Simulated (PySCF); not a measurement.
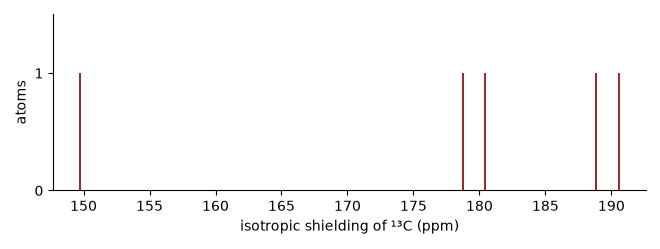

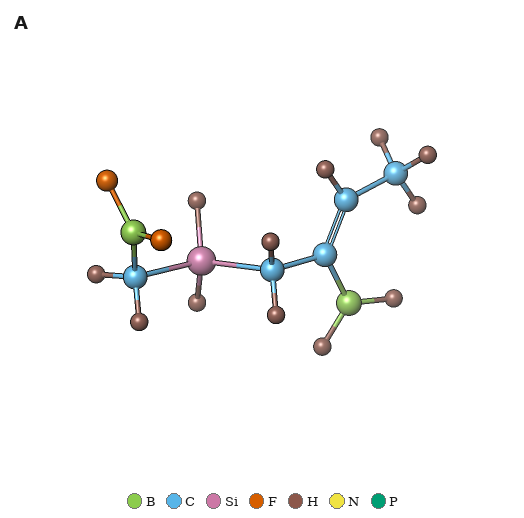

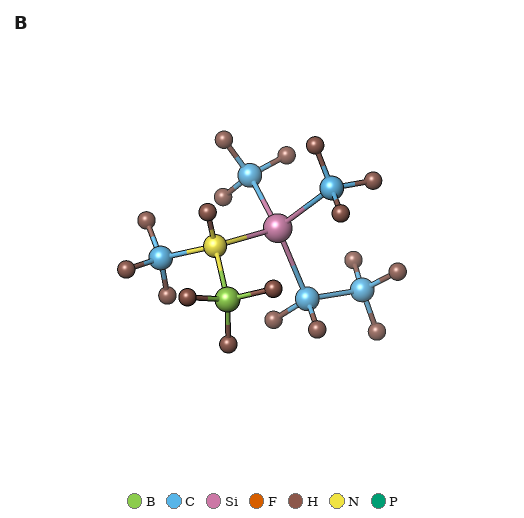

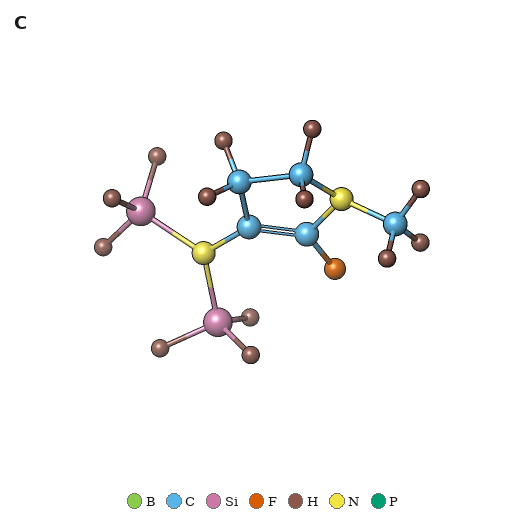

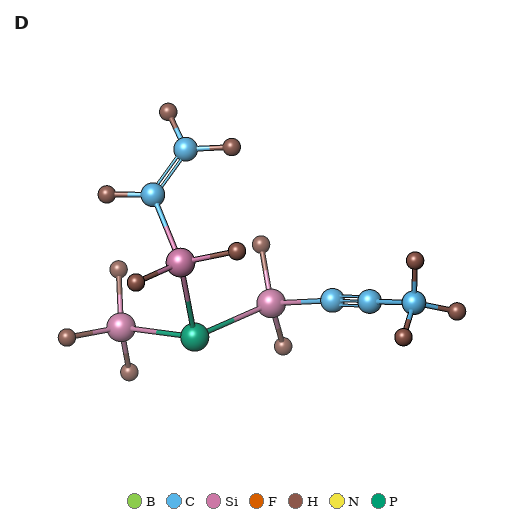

The sticks are computed shieldings of one of the molecules, for one fixed geometry (GFN2-xTB) with near-equal lines merged to their mean. Low shielding means a high chemical shift. Method: GIAO PBE0/pcSseg-1 NMR shielding, non-relativistic, gas phase (PySCF 2.14.0).

Match the spectrum to a structure.

Answer. B, `[BH3-][N@H+](C)[Si](C)(C)CC`. Its 5 C atoms give lines at 149.7, 178.8, 180.5, 188.8, 190.6 ppm.

The geometry is semi-empirical. Around B, P, Si such bond lengths and angles can be off by a tenth of an ångström or more and by several degrees, and values that hang on the shape move with them.

Timing: 4 timed runs behind this (PBE0/pcSseg-1 NMR shielding; inputs of 22 to 26 atoms) needed 43 to 64 s of wall time each, on one thread of Arm Neoverse V2. The hosts were shared, so the times are rough.
